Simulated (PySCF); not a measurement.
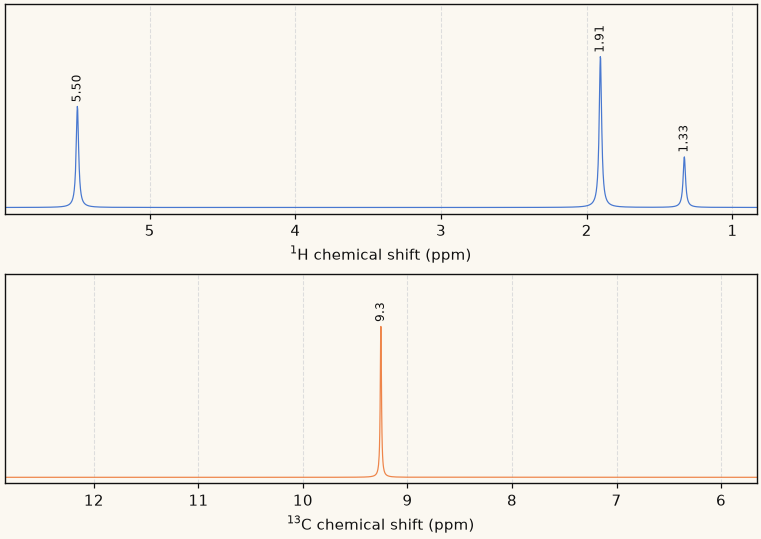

GIAO shifts, PBE0/pcSseg-1, PySCF, at a GFN2-xTB geometry (no frequency check), against TMS for ¹H and TMS for ¹³C computed at the same level. Gas phase, fully decoupled, line heights follow the number of nuclei, widths are arbitrary (no quadrupolar broadening); values of one conformer, averaged over methyl-type rotors and exact or near symmetry; other conformers aren't averaged in. Protons on N, O or S are those of the isolated molecule, without hydrogen bonds to neighbours or exchange.

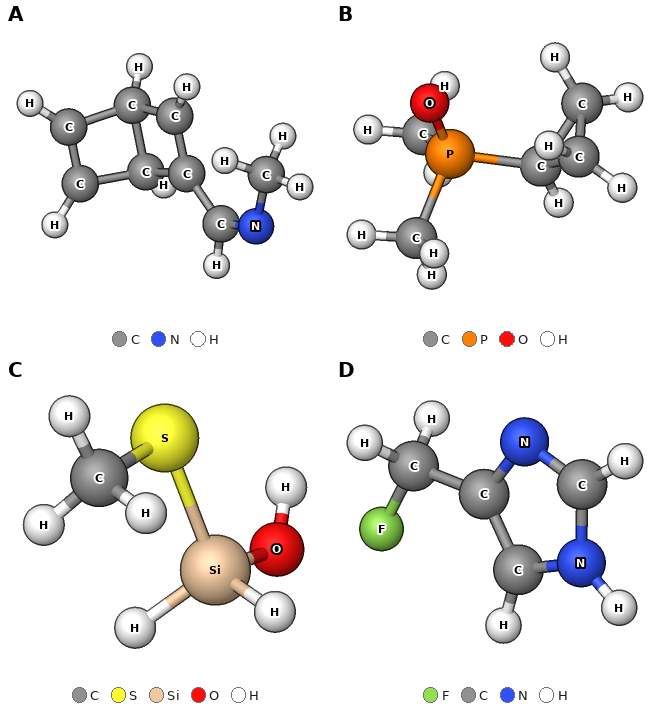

Which molecule was computed? Choose among the lettered structures.

Answer. Structure C, CH₆OSSi, SMILES CS[SiH2]O. Its ¹H signals: 5.50 (2 H), 1.91 (3 H), 1.33 (1 H) ppm. Its ¹³C signals: 9.3 (1 C) ppm.

Note: the tight-binding geometry is rougher than a DFT one and adds to the error.

Run times: 4 timed runs behind this (PBE0/pcSseg-1 NMR shielding; inputs of 10 to 18 atoms) needed 7.8 to 32 s of wall time each, on one thread of various AMD EPYC, Arm Neoverse and Intel Xeon processors. The hosts were shared with other jobs.
